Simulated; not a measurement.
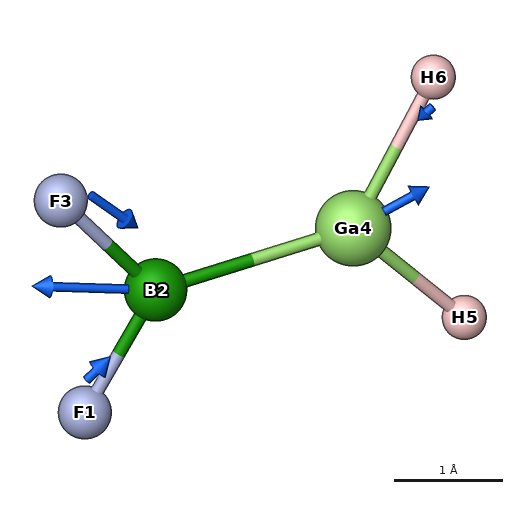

Arrows show the forces on the atoms, 0.2 Å of arrow for 1 eV/Å; forces under a tenth of the largest aren't drawn. Level of theory: ωB97M-V/def2-TZVPP.

On which atom is the force largest, and how large is it?

On B2: 4.70 eV/Å.

List the force components in the frame of the picture (x right, y up, z towards the viewer), in eV/Å.

```tsv
atom	Fx	Fy	Fz
F1	1.14	1.13	0.35
B2	−4.50	0.14	1.36
F3	2.22	−1.55	−1.50
Ga4	2.16	1.18	0.02
H5	−0.30	−0.23	−0.09
H6	−0.73	−0.66	−0.13
```

Run time: the wB97M-V/def2-TZVPP run behind this (6 atoms in its input) took 4.9 s (wall time) on 4 threads (processor not recorded). The program was a development build.
